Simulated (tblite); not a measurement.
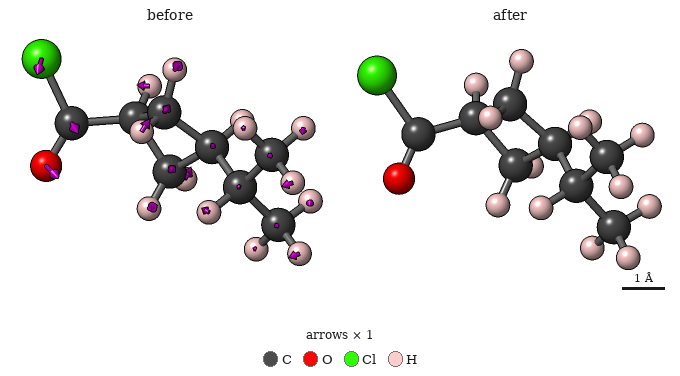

The structure of C$_{8}$H$_{13}$ClO before (left) and after (right) a relaxation, at one scale. The purple arrows give the displacements, at their true length.

The picture is a ball-and-stick view, seen from a free direction.

The calculation used GFN2-xTB geometry optimisation, gas phase in tblite. 

Describe what moved and what it gained.

Answer. The O atom moves most after the best rigid fit: 0.69 Å. By element the largest moves are O 0.69 Å, Cl 0.56 Å, H 0.44 Å, C 0.41 Å. Some distances before and after: C–C 1.558 → 1.484 Å, C–O 1.224 → 1.184 Å, C–Cl 1.746 → 1.782 Å, C–H 1.108 → 1.089 Å. Among the angles between lasting bonds that change: O–C–Cl 124.4° → 119.6°, C–C–O 125.0° → 129.3°, C–C–C 117.5° → 113.4°. After 81 geometry steps the energy has fallen by 31.0 kJ/mol.
